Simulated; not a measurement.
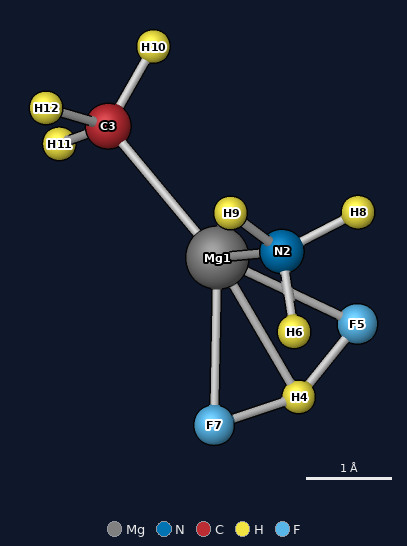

Fig. 1: The structure as given in the input (ball-and-stick view, seen at a tilt; atoms are numbered from 1 in the order of the input). Sticks mark near contacts.

# Molecular dynamics of CH7F2MgN (part 1 of 4)

System: CH7F2MgN.
Method: RKS PBE0-D4/def2-SVP.

It belongs to a series of runs on one base structure; here: dynamics from the highest image of the converged band. Figures and captions count atoms from 1; the log counts them from 0 in places.

Input file
```yaml
crystal:
  periodic: [false, false, false]
  atoms:
    - { symbol: Mg, position_ang: [0.022782, 0.534122, -0.037733] }
    - { symbol: "N", position_ang: [0.58711, -1.273833, 1.057442] }
    - { symbol: C, position_ang: [-1.15072, 0.208142, -1.745074] }
    - { symbol: H, position_ang: [0.970153, 1.745139, 1.196162] }
    - { symbol: F, position_ang: [-0.101788, 1.645369, 1.602391] }
    - { symbol: H, position_ang: [1.502414, -1.125023, 1.485923] }
    - { symbol: F, position_ang: [1.738782, 1.450915, 0.399136] }
    - { symbol: H, position_ang: [-0.057622, -1.485699, 1.820263] }
    - { symbol: H, position_ang: [0.657291, -2.119526, 0.490818] }
    - { symbol: H, position_ang: [-2.202576, -0.021879, -1.495058] }
    - { symbol: H, position_ang: [-1.179014, 1.081806, -2.419861] }
    - { symbol: H, position_ang: [-0.786711, -0.639534, -2.354507] }
basis:
  gaussian: { orbitals: def2-SVP }
hamiltonian:
  xc: pbe0
  dispersion: d4
md:
  timestep: 0.5
  n_steps: 200
  ensemble: nve
  temperature: 300.0
  initial_velocities: maxwell_boltzmann
  seed: 2740
```

Hardware: 2 threads of Intel Xeon (Sapphire Rapids), 16 GiB of memory available, shared host.

Command:
```bash
dft run input.yaml --threads 2 --pin off --max-ram 3072MiB --backend cpu --events-out ev --progress --plain --runs-dir out
```

Output
```
Engine: dft, x86_64-unknown-linux-gnu
Functional definition: PBE0
  parameter a = 0.25
  parameter kappa = 0.804
  parameter beta = 0.06672455060314922
  exchange = (1 - a)*pbe_x(kappa = kappa, mu = beta*pi^2/3) + a*exact_x
  correlation = pbe_c(beta = beta)
1138 factors; integrals over basis functions are off by at most 3.5e-4 eV
mean field evaluation 1: about -13492.9004 eV, gradient 7.2e1 eV
mean field evaluation 2: about -13486.5516 eV, gradient 8.7e1 eV
mean field evaluation 4: about -13503.5886 eV, gradient 1.6e0 eV
mean field evaluation 8: about -13503.6493 eV, gradient 1.7e-1 eV
mean field evaluation 16: about -13503.6494 eV, gradient 2.6e-5 eV
mean field -13503.64940079 eV, -496.2499623766 hartree, gradient 2.6e-5 eV, S^2 0.000000; 0 other end points of the search recorded, 0 dependent functions left out
the calculation of the forces begins
reference -13503.64944503 eV, -496.2499640024 hartree; 25, 25 occupied and 84, 84 virtual orbitals, 1138 factors
md step     0: t =     0.00 fs  T =   300.0 K  F+E_penalty+E_count = -13503.78315364 eV  E_kin = 0.387780 eV  conserved = -13503.39537364 eV  (26 SCF iters)
these checks for a lower state are left out or cut short: starts, cluster_reference, orbital_swaps, neighbouring_geometries, increment
1138 factors; integrals over basis functions are off by at most 3.5e-4 eV
mean field -13503.63716588 eV, -496.2495127521 hartree, gradient 1.3e-5 eV, S^2 0.000000; 0 other end points of the search recorded, 0 dependent functions left out
the calculation of the forces begins
reference -13503.63721022 eV, -496.2495143814 hartree; 25, 25 occupied and 84, 84 virtual orbitals, 1138 factors
md step     1: t =     0.50 fs  T =   290.9 K  F+E_penalty+E_count = -13503.77110748 eV  E_kin = 0.375953 eV  conserved = -13503.39515449 eV  (30 SCF iters, 13 dispersion substeps)
[... from here on the SCF iterations and repeated set-up lines of each step are left out, up to the last step ...]
md step     2: t =     1.00 fs  T =   266.6 K  F+E_penalty+E_count = -13503.73900961 eV  E_kin = 0.344543 eV  conserved = -13503.39446666 eV  (30 SCF iters, 13 dispersion substeps)
md step     3: t =     1.50 fs  T =   235.3 K  F+E_penalty+E_count = -13503.69768821 eV  E_kin = 0.304124 eV  conserved = -13503.39356426 eV  (30 SCF iters, 13 dispersion substeps)
md step     4: t =     2.00 fs  T =   207.6 K  F+E_penalty+E_count = -13503.66114864 eV  E_kin = 0.268306 eV  conserved = -13503.39284272 eV  (30 SCF iters, 13 dispersion substeps)
md step     5: t =     2.50 fs  T =   191.8 K  F+E_penalty+E_count = -13503.64052962 eV  E_kin = 0.247900 eV  conserved = -13503.39262981 eV  (30 SCF iters, 13 dispersion substeps)
md step     6: t =     3.00 fs  T =   190.4 K  F+E_penalty+E_count = -13503.63915172 eV  E_kin = 0.246165 eV  conserved = -13503.39298645 eV  (30 SCF iters, 13 dispersion substeps)
md step     7: t =     3.50 fs  T =   199.5 K  F+E_penalty+E_count = -13503.65157240 eV  E_kin = 0.257890 eV  conserved = -13503.39368265 eV  (30 SCF iters, 13 dispersion substeps)
md step     8: t =     4.00 fs  T =   210.9 K  F+E_penalty+E_count = -13503.66701185 eV  E_kin = 0.272649 eV  conserved = -13503.39436255 eV  (30 SCF iters, 13 dispersion substeps)
md step     9: t =     4.50 fs  T =   216.6 K  F+E_penalty+E_count = -13503.67476219 eV  E_kin = 0.280014 eV  conserved = -13503.39474792 eV  (30 SCF iters, 13 dispersion substeps)
md step    10: t =     5.00 fs  T =   211.8 K  F+E_penalty+E_count = -13503.66854968 eV  E_kin = 0.273811 eV  conserved = -13503.39473865 eV  (30 SCF iters, 13 dispersion substeps)
md step    11: t =     5.50 fs  T =   196.4 K  F+E_penalty+E_count = -13503.64823824 eV  E_kin = 0.253844 eV  conserved = -13503.39439465 eV  (30 SCF iters, 13 dispersion substeps)
md step    12: t =     6.00 fs  T =   174.2 K  F+E_penalty+E_count = -13503.61902329 eV  E_kin = 0.225159 eV  conserved = -13503.39386473 eV  (30 SCF iters, 13 dispersion substeps)
md step    13: t =     6.50 fs  T =   151.5 K  F+E_penalty+E_count = -13503.58913804 eV  E_kin = 0.195815 eV  conserved = -13503.39332338 eV  (30 SCF iters, 13 dispersion substeps)
md step    14: t =     7.00 fs  T =   134.7 K  F+E_penalty+E_count = -13503.56707283 eV  E_kin = 0.174141 eV  conserved = -13503.39293145 eV  (31 SCF iters, 13 dispersion substeps)
md step    15: t =     7.50 fs  T =   128.6 K  F+E_penalty+E_count = -13503.55898504 eV  E_kin = 0.166177 eV  conserved = -13503.39280842 eV  (23 SCF iters, 13 dispersion substeps)
md step    16: t =     8.00 fs  T =   134.5 K  F+E_penalty+E_count = -13503.56679898 eV  E_kin = 0.173798 eV  conserved = -13503.39300129 eV  (31 SCF iters, 13 dispersion substeps)
md step    17: t =     8.50 fs  T =   150.1 K  F+E_penalty+E_count = -13503.58750105 eV  E_kin = 0.194045 eV  conserved = -13503.39345576 eV  (26 SCF iters, 13 dispersion substeps)
md step    18: t =     9.00 fs  T =   170.2 K  F+E_penalty+E_count = -13503.61404174 eV  E_kin = 0.220026 eV  conserved = -13503.39401586 eV  (31 SCF iters, 13 dispersion substeps)
md step    19: t =     9.50 fs  T =   188.2 K  F+E_penalty+E_count = -13503.63779481 eV  E_kin = 0.243321 eV  conserved = -13503.39447343 eV  (30 SCF iters, 13 dispersion substeps)
md step    20: t =    10.00 fs  T =   198.9 K  F+E_penalty+E_count = -13503.65177337 eV  E_kin = 0.257114 eV  conserved = -13503.39465910 eV  (30 SCF iters, 13 dispersion substeps)
md step    21: t =    10.50 fs  T =   200.1 K  F+E_penalty+E_count = -13503.65320550 eV  E_kin = 0.258676 eV  conserved = -13503.39452972 eV  (30 SCF iters, 13 dispersion substeps)
md step    22: t =    11.00 fs  T =   193.4 K  F+E_penalty+E_count = -13503.64416413 eV  E_kin = 0.249973 eV  conserved = -13503.39419158 eV  (30 SCF iters, 13 dispersion substeps)
md step    23: t =    11.50 fs  T =   182.7 K  F+E_penalty+E_count = -13503.62994129 eV  E_kin = 0.236113 eV  conserved = -13503.39382803 eV  (30 SCF iters, 13 dispersion substeps)
md step    24: t =    12.00 fs  T =   172.3 K  F+E_penalty+E_count = -13503.61625520 eV  E_kin = 0.222673 eV  conserved = -13503.39358261 eV  (30 SCF iters, 13 dispersion substeps)
md step    25: t =    12.50 fs  T =   165.2 K  F+E_penalty+E_count = -13503.60701094 eV  E_kin = 0.213513 eV  conserved = -13503.39349823 eV  (30 SCF iters, 13 dispersion substeps)
md step    26: t =    13.00 fs  T =   162.5 K  F+E_penalty+E_count = -13503.60354902 eV  E_kin = 0.210002 eV  conserved = -13503.39354727 eV  (30 SCF iters, 13 dispersion substeps)
md step    27: t =    13.50 fs  T =   163.5 K  F+E_penalty+E_count = -13503.60501819 eV  E_kin = 0.211332 eV  conserved = -13503.39368611 eV  (30 SCF iters, 13 dispersion substeps)
md step    28: t =    14.00 fs  T =   166.5 K  F+E_penalty+E_count = -13503.60909514 eV  E_kin = 0.215225 eV  conserved = -13503.39386971 eV  (30 SCF iters, 13 dispersion substeps)
md step    29: t =    14.50 fs  T =   169.2 K  F+E_penalty+E_count = -13503.61275914 eV  E_kin = 0.218715 eV  conserved = -13503.39404392 eV  (30 SCF iters, 13 dispersion substeps)
md step    30: t =    15.00 fs  T =   169.4 K  F+E_penalty+E_count = -13503.61317062 eV  E_kin = 0.219018 eV  conserved = -13503.39415259 eV  (30 SCF iters, 13 dispersion substeps)
md step    31: t =    15.50 fs  T =   165.8 K  F+E_penalty+E_count = -13503.60853326 eV  E_kin = 0.214372 eV  conserved = -13503.39416142 eV  (30 SCF iters, 13 dispersion substeps)
md step    32: t =    16.00 fs  T =   158.2 K  F+E_penalty+E_count = -13503.59861624 eV  E_kin = 0.204545 eV  conserved = -13503.39407080 eV  (29 SCF iters, 13 dispersion substeps)
md step    33: t =    16.50 fs  T =   147.6 K  F+E_penalty+E_count = -13503.58474530 eV  E_kin = 0.190832 eV  conserved = -13503.39391317 eV  (29 SCF iters, 13 dispersion substeps)
md step    34: t =    17.00 fs  T =   135.8 K  F+E_penalty+E_count = -13503.56931768 eV  E_kin = 0.175581 eV  conserved = -13503.39373694 eV  (29 SCF iters, 13 dispersion substeps)
md step    35: t =    17.50 fs  T =   124.9 K  F+E_penalty+E_count = -13503.55505114 eV  E_kin = 0.161457 eV  conserved = -13503.39359407 eV  (27 SCF iters, 13 dispersion substeps)
md step    36: t =    18.00 fs  T =   116.6 K  F+E_penalty+E_count = -13503.54419628 eV  E_kin = 0.150677 eV  conserved = -13503.39351903 eV  (30 SCF iters, 13 dispersion substeps)
md step    37: t =    18.50 fs  T =   111.8 K  F+E_penalty+E_count = -13503.53801480 eV  E_kin = 0.144504 eV  conserved = -13503.39351116 eV  (30 SCF iters, 13 dispersion substeps)
md step    38: t =    19.00 fs  T =   110.8 K  F+E_penalty+E_count = -13503.53679697 eV  E_kin = 0.143265 eV  conserved = -13503.39353156 eV  (31 SCF iters, 13 dispersion substeps)
md step    39: t =    19.50 fs  T =   113.6 K  F+E_penalty+E_count = -13503.54040706 eV  E_kin = 0.146867 eV  conserved = -13503.39354008 eV  (31 SCF iters, 13 dispersion substeps)
md step    40: t =    20.00 fs  T =   120.1 K  F+E_penalty+E_count = -13503.54880288 eV  E_kin = 0.155253 eV  conserved = -13503.39354988 eV  (31 SCF iters, 13 dispersion substeps)
md step    41: t =    20.50 fs  T =   130.1 K  F+E_penalty+E_count = -13503.56177874 eV  E_kin = 0.168143 eV  conserved = -13503.39363618 eV  (30 SCF iters, 13 dispersion substeps)
md step    42: t =    21.00 fs  T =   142.4 K  F+E_penalty+E_count = -13503.57787175 eV  E_kin = 0.184010 eV  conserved = -13503.39386190 eV  (30 SCF iters, 13 dispersion substeps)
md step    43: t =    21.50 fs  T =   154.2 K  F+E_penalty+E_count = -13503.59352445 eV  E_kin = 0.199344 eV  conserved = -13503.39418060 eV  (30 SCF iters, 13 dispersion substeps)
md step    44: t =    22.00 fs  T =   162.0 K  F+E_penalty+E_count = -13503.60386482 eV  E_kin = 0.209438 eV  conserved = -13503.39442723 eV  (30 SCF iters, 13 dispersion substeps)
md step    45: t =    22.50 fs  T =   163.1 K  F+E_penalty+E_count = -13503.60518723 eV  E_kin = 0.210760 eV  conserved = -13503.39442692 eV  (30 SCF iters, 13 dispersion substeps)
md step    46: t =    23.00 fs  T =   157.4 K  F+E_penalty+E_count = -13503.59754224 eV  E_kin = 0.203413 eV  conserved = -13503.39412943 eV  (30 SCF iters, 13 dispersion substeps)
md step    47: t =    23.50 fs  T =   148.4 K  F+E_penalty+E_count = -13503.58547188 eV  E_kin = 0.191815 eV  conserved = -13503.39365671 eV  (30 SCF iters, 13 dispersion substeps)
md step    48: t =    24.00 fs  T =   141.5 K  F+E_penalty+E_count = -13503.57617388 eV  E_kin = 0.182940 eV  conserved = -13503.39323405 eV  (30 SCF iters, 13 dispersion substeps)
md step    49: t =    24.50 fs  T =   141.6 K  F+E_penalty+E_count = -13503.57610268 eV  E_kin = 0.183042 eV  conserved = -13503.39306039 eV  (31 SCF iters, 13 dispersion substeps)
md step    50: t =    25.00 fs  T =   150.7 K  F+E_penalty+E_count = -13503.58793725 eV  E_kin = 0.194733 eV  conserved = -13503.39320460 eV  (31 SCF iters, 13 dispersion substeps)
md step    51: t =    25.50 fs  T =   167.0 K  F+E_penalty+E_count = -13503.60946480 eV  E_kin = 0.215872 eV  conserved = -13503.39359254 eV  (31 SCF iters, 13 dispersion substeps)
md step    52: t =    26.00 fs  T =   186.1 K  F+E_penalty+E_count = -13503.63465356 eV  E_kin = 0.240587 eV  conserved = -13503.39406649 eV  (30 SCF iters, 13 dispersion substeps)
md step    53: t =    26.50 fs  T =   202.4 K  F+E_penalty+E_count = -13503.65605624 eV  E_kin = 0.261591 eV  conserved = -13503.39446485 eV  (25 SCF iters, 13 dispersion substeps)
md step    54: t =    27.00 fs  T =   211.0 K  F+E_penalty+E_count = -13503.66735230 eV  E_kin = 0.272680 eV  conserved = -13503.39467276 eV  (30 SCF iters, 13 dispersion substeps)
md step    55: t =    27.50 fs  T =   209.3 K  F+E_penalty+E_count = -13503.66523374 eV  E_kin = 0.270603 eV  conserved = -13503.39463120 eV  (30 SCF iters, 13 dispersion substeps)
md step    56: t =    28.00 fs  T =   198.1 K  F+E_penalty+E_count = -13503.65038658 eV  E_kin = 0.256048 eV  conserved = -13503.39433812 eV  (30 SCF iters, 13 dispersion substeps)
md step    57: t =    28.50 fs  T =   180.8 K  F+E_penalty+E_count = -13503.62751378 eV  E_kin = 0.233657 eV  conserved = -13503.39385667 eV  (30 SCF iters, 13 dispersion substeps)
md step    58: t =    29.00 fs  T =   163.2 K  F+E_penalty+E_count = -13503.60427104 eV  E_kin = 0.210944 eV  conserved = -13503.39332660 eV  (30 SCF iters, 13 dispersion substeps)
md step    59: t =    29.50 fs  T =   151.7 K  F+E_penalty+E_count = -13503.58899945 eV  E_kin = 0.196053 eV  conserved = -13503.39294617 eV  (31 SCF iters, 13 dispersion substeps)
md step    60: t =    30.00 fs  T =   150.6 K  F+E_penalty+E_count = -13503.58761924 eV  E_kin = 0.194723 eV  conserved = -13503.39289602 eV  (31 SCF iters, 13 dispersion substeps)
md step    61: t =    30.50 fs  T =   160.6 K  F+E_penalty+E_count = -13503.60087901 eV  E_kin = 0.207647 eV  conserved = -13503.39323208 eV  (31 SCF iters, 13 dispersion substeps)
md step    62: t =    31.00 fs  T =   177.7 K  F+E_penalty+E_count = -13503.62354998 eV  E_kin = 0.229720 eV  conserved = -13503.39382997 eV  (30 SCF iters, 13 dispersion substeps)
md step    63: t =    31.50 fs  T =   194.9 K  F+E_penalty+E_count = -13503.64635681 eV  E_kin = 0.251916 eV  conserved = -13503.39444055 eV  (30 SCF iters, 13 dispersion substeps)
md step    64: t =    32.00 fs  T =   205.0 K  F+E_penalty+E_count = -13503.65980868 eV  E_kin = 0.264990 eV  conserved = -13503.39481867 eV  (30 SCF iters, 13 dispersion substeps)
md step    65: t =    32.50 fs  T =   203.6 K  F+E_penalty+E_count = -13503.65801038 eV  E_kin = 0.263181 eV  conserved = -13503.39482965 eV  (30 SCF iters, 13 dispersion substeps)
md step    66: t =    33.00 fs  T =   190.6 K  F+E_penalty+E_count = -13503.64080671 eV  E_kin = 0.246325 eV  conserved = -13503.39448188 eV  (30 SCF iters, 13 dispersion substeps)
md step    67: t =    33.50 fs  T =   170.0 K  F+E_penalty+E_count = -13503.61368707 eV  E_kin = 0.219785 eV  conserved = -13503.39390252 eV  (30 SCF iters, 13 dispersion substeps)
md step    68: t =    34.00 fs  T =   148.9 K  F+E_penalty+E_count = -13503.58578045 eV  E_kin = 0.192489 eV  conserved = -13503.39329157 eV  (31 SCF iters, 13 dispersion substeps)
md step    69: t =    34.50 fs  T =   134.5 K  F+E_penalty+E_count = -13503.56667827 eV  E_kin = 0.173812 eV  conserved = -13503.39286634 eV  (24 SCF iters, 13 dispersion substeps)
md step    70: t =    35.00 fs  T =   131.7 K  F+E_penalty+E_count = -13503.56301296 eV  E_kin = 0.170221 eV  conserved = -13503.39279236 eV  (27 SCF iters, 13 dispersion substeps)
md step    71: t =    35.50 fs  T =   141.4 K  F+E_penalty+E_count = -13503.57590072 eV  E_kin = 0.182787 eV  conserved = -13503.39311352 eV  (24 SCF iters, 13 dispersion substeps)
md step    72: t =    36.00 fs  T =   159.8 K  F+E_penalty+E_count = -13503.60030392 eV  E_kin = 0.206583 eV  conserved = -13503.39372120 eV  (30 SCF iters, 13 dispersion substeps)
md step    73: t =    36.50 fs  T =   179.8 K  F+E_penalty+E_count = -13503.62675488 eV  E_kin = 0.232366 eV  conserved = -13503.39438852 eV  (30 SCF iters, 13 dispersion substeps)
md step    74: t =    37.00 fs  T =   193.4 K  F+E_penalty+E_count = -13503.64488939 eV  E_kin = 0.250030 eV  conserved = -13503.39485897 eV  (30 SCF iters, 13 dispersion substeps)
md step    75: t =    37.50 fs  T =   195.3 K  F+E_penalty+E_count = -13503.64744243 eV  E_kin = 0.252499 eV  conserved = -13503.39494303 eV  (30 SCF iters, 13 dispersion substeps)
md step    76: t =    38.00 fs  T =   184.6 K  F+E_penalty+E_count = -13503.63318113 eV  E_kin = 0.238586 eV  conserved = -13503.39459542 eV  (30 SCF iters, 13 dispersion substeps)
md step    77: t =    38.50 fs  T =   165.3 K  F+E_penalty+E_count = -13503.60756482 eV  E_kin = 0.213615 eV  conserved = -13503.39394941 eV  (30 SCF iters, 13 dispersion substeps)
md step    78: t =    39.00 fs  T =   144.9 K  F+E_penalty+E_count = -13503.58062864 eV  E_kin = 0.187348 eV  conserved = -13503.39328057 eV  (31 SCF iters, 13 dispersion substeps)
md step    79: t =    39.50 fs  T =   131.4 K  F+E_penalty+E_count = -13503.56272322 eV  E_kin = 0.169841 eV  conserved = -13503.39288185 eV  (31 SCF iters, 13 dispersion substeps)
md step    80: t =    40.00 fs  T =   129.3 K  F+E_penalty+E_count = -13503.56003947 eV  E_kin = 0.167134 eV  conserved = -13503.39290583 eV  (30 SCF iters, 13 dispersion substeps)
md step    81: t =    40.50 fs  T =   138.5 K  F+E_penalty+E_count = -13503.57227468 eV  E_kin = 0.178990 eV  conserved = -13503.39328518 eV  (31 SCF iters, 13 dispersion substeps)
md step    82: t =    41.00 fs  T =   154.6 K  F+E_penalty+E_count = -13503.59359508 eV  E_kin = 0.199793 eV  conserved = -13503.39380180 eV  (30 SCF iters, 13 dispersion substeps)
md step    83: t =    41.50 fs  T =   171.5 K  F+E_penalty+E_count = -13503.61592401 eV  E_kin = 0.221693 eV  conserved = -13503.39423144 eV  (30 SCF iters, 13 dispersion substeps)
md step    84: t =    42.00 fs  T =   184.1 K  F+E_penalty+E_count = -13503.63238295 eV  E_kin = 0.237925 eV  conserved = -13503.39445831 eV  (30 SCF iters, 13 dispersion substeps)
md step    85: t =    42.50 fs  T =   189.3 K  F+E_penalty+E_count = -13503.63919616 eV  E_kin = 0.244715 eV  conserved = -13503.39448083 eV  (30 SCF iters, 13 dispersion substeps)
md step    86: t =    43.00 fs  T =   186.8 K  F+E_penalty+E_count = -13503.63585850 eV  E_kin = 0.241507 eV  conserved = -13503.39435147 eV  (30 SCF iters, 13 dispersion substeps)
md step    87: t =    43.50 fs  T =   178.2 K  F+E_penalty+E_count = -13503.62440008 eV  E_kin = 0.230281 eV  conserved = -13503.39411901 eV  (30 SCF iters, 13 dispersion substeps)
md step    88: t =    44.00 fs  T =   166.2 K  F+E_penalty+E_count = -13503.60858980 eV  E_kin = 0.214769 eV  conserved = -13503.39382095 eV  (30 SCF iters, 13 dispersion substeps)
md step    89: t =    44.50 fs  T =   154.5 K  F+E_penalty+E_count = -13503.59323341 eV  E_kin = 0.199719 eV  conserved = -13503.39351457 eV  (27 SCF iters, 13 dispersion substeps)
md step    90: t =    45.00 fs  T =   146.9 K  F+E_penalty+E_count = -13503.58317905 eV  E_kin = 0.189883 eV  conserved = -13503.39329610 eV  (31 SCF iters, 13 dispersion substeps)
md step    91: t =    45.50 fs  T =   145.9 K  F+E_penalty+E_count = -13503.58180674 eV  E_kin = 0.188537 eV  conserved = -13503.39326940 eV  (30 SCF iters, 13 dispersion substeps)
md step    92: t =    46.00 fs  T =   151.6 K  F+E_penalty+E_count = -13503.58948792 eV  E_kin = 0.196012 eV  conserved = -13503.39347561 eV  (30 SCF iters, 13 dispersion substeps)
md step    93: t =    46.50 fs  T =   161.8 K  F+E_penalty+E_count = -13503.60303047 eV  E_kin = 0.209188 eV  conserved = -13503.39384252 eV  (30 SCF iters, 13 dispersion substeps)
md step    94: t =    47.00 fs  T =   172.2 K  F+E_penalty+E_count = -13503.61681178 eV  E_kin = 0.222604 eV  conserved = -13503.39420780 eV  (30 SCF iters, 13 dispersion substeps)
md step    95: t =    47.50 fs  T =   178.6 K  F+E_penalty+E_count = -13503.62522669 eV  E_kin = 0.230815 eV  conserved = -13503.39441142 eV  (30 SCF iters, 13 dispersion substeps)
md step    96: t =    48.00 fs  T =   178.5 K  F+E_penalty+E_count = -13503.62508915 eV  E_kin = 0.230700 eV  conserved = -13503.39438951 eV  (30 SCF iters, 13 dispersion substeps)
md step    97: t =    48.50 fs  T =   172.1 K  F+E_penalty+E_count = -13503.61661306 eV  E_kin = 0.222416 eV  conserved = -13503.39419738 eV  (30 SCF iters, 13 dispersion substeps)
```

The PBE0-D4/def2-SVP dynamics run behind this (12 atoms in its input) took 6.9 min (wall time) on 2 threads of Intel Xeon Platinum 8488C (Sapphire Rapids). The machine was shared with other jobs. The program was a development build.
